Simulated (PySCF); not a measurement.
## A study: C2H4BrO2, charge −1, SMILES `[Br-].COC=O`

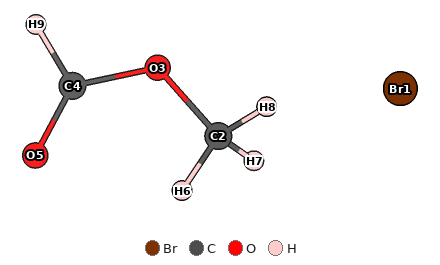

The molecule, with its atoms numbered as below. The pair's geometry is semi-empirical, so its contact may be too short or too long.

Geometry (Å), atoms numbered from 1:

```
Br1      2.2652   -0.0173    0.0837
C2      -1.1570   -0.2432   -0.6379
O3      -2.0807    0.7500   -0.1849
C4      -3.2473    0.3671    0.2589
O5      -3.7066   -0.7442    0.3107
H6      -1.4741   -1.2315   -0.3057
H7      -1.1160   -0.2124   -1.7269
H8      -0.1637   -0.0025   -0.2362
H9      -3.8029    1.2620    0.6060
```

Part 1: Bonding charge

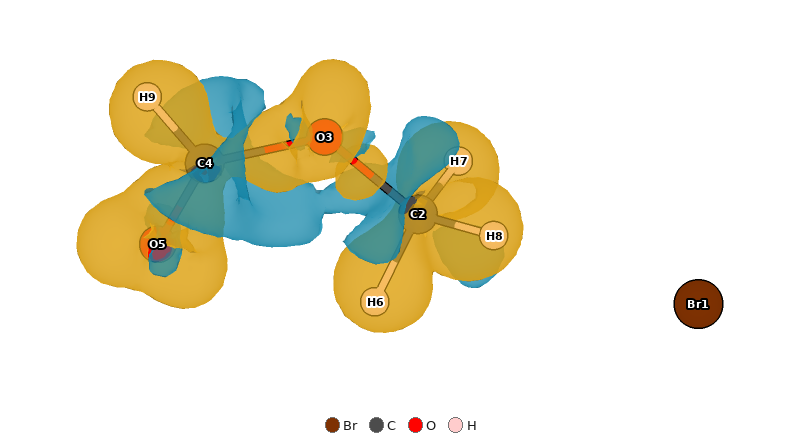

Deformation density (molecule less spherical, spin-averaged free atoms at the same positions), surfaces at ±0.1 e/Å³; yellow: gain, teal: loss.

Level of theory: CAM-B3LYP/def2-SVPD (PySCF), at a geometry from GFN2-xTB.

**Describe the bonding that the map shows.**

C2–H8: +0.80 e/Å³ at the bond critical point (bond length 1.10 Å). C4–H9: +0.77 e/Å³ at the bond critical point (bond length 1.11 Å). C2–H6: +0.77 e/Å³ at the bond critical point (bond length 1.09 Å). C2–H7: +0.74 e/Å³ at the bond critical point (bond length 1.09 Å). C4–O5: +0.68 e/Å³ at the bond critical point (bond length 1.20 Å). O3–C4: +0.36 e/Å³ at the bond critical point (bond length 1.31 Å). C2–O3: −0.05 e/Å³ at the bond critical point (bond length 1.43 Å); up to 0.6 Å beside the axis the gain reaches +0.30 e/Å³. In all, 2.8 electrons gather in the regions of gain relative to the promolecule of neutral atoms (this includes the anion's extra charge). A small or negative value marks a very polar bond, one between electron-rich atoms, whose free-atom densities already overlap strongly, a long bond to a heavier atom, or a closed-shell contact such as a hydrogen bond.

**Where do the Hirshfeld charges lie?**

The highest Hirshfeld charge is on C4 (+0.17 e), the lowest on Br1 (−0.85 e).

```json
{"atom": "Br1", "charge (e)": "−0.85"}
{"atom": "C2", "charge (e)": "−0.04"}
{"atom": "O3", "charge (e)": "−0.11"}
{"atom": "C4", "charge (e)": "+0.17"}
{"atom": "O5", "charge (e)": "−0.31"}
{"atom": "H6", "charge (e)": "+0.04"}
{"atom": "H7", "charge (e)": "+0.04"}
{"atom": "H8", "charge (e)": "+0.02"}
{"atom": "H9", "charge (e)": "+0.04"}
```

Part 2: Electrostatic potential

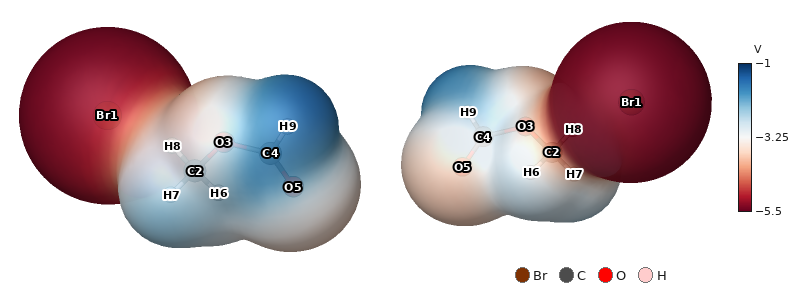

Electrostatic potential on the surface of electron density 0.001 a.u. (back view left, front view right).

**Where are the extremes of the potential on the surface?**

Highest: −1.48 V, 1.4 Å from H9. Further maxima include −2.31 V, 1.4 Å from H7; −2.75 V, 1.4 Å from H6. Lowest: −5.38 V, 2.4 Å from Br1. Further minima include −3.85 V, 1.8 Å from O5. The surface is sampled at points, so like sites can differ by a few per cent and only the strongest of them is named.

Part 3: Binding density

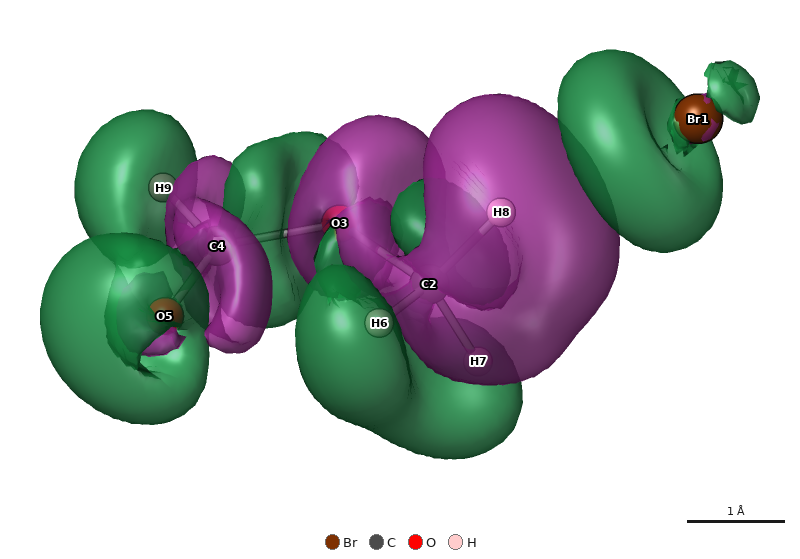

Density of the complex less the densities of the two fragments at the same geometry, ±0.003 e/Å³ (green: gain, purple: loss). Fragment A: Br(−1) (atom 1); fragment B: H4C2O2.

Computed with PySCF, CAM-B3LYP/def2-SVPD, geometry: GFN2-xTB.

**Which way does charge flow?**

Hirshfeld charges show 0.020 e passing from A to B. By Hirshfeld charges, electrons gather most on O5 (−0.027 e) and leave H8 most (+0.047 e); 0.20 e is displaced in all.

**What is the interaction energy, and which contacts carry it?**

The counterpoise-corrected interaction energy of the frozen fragments is −7.8 kcal/mol without dispersion correction and −8.6 kcal/mol with D3(BJ). The pair geometry is semi-empirical, not a minimum at this level. Contacts: Br1···H8, weak C–H hydrogen bond, 2.45 Å, ρ = 0.020 a.u. The pose is a local one from a semi-empirical search, not shown to be the most stable.

Run times: of two timed runs behind this (inputs of 9 atoms), the shorter took 25 s of wall time and the longer 54 s, on one thread of Arm Neoverse V2. The hosts were shared with other jobs.
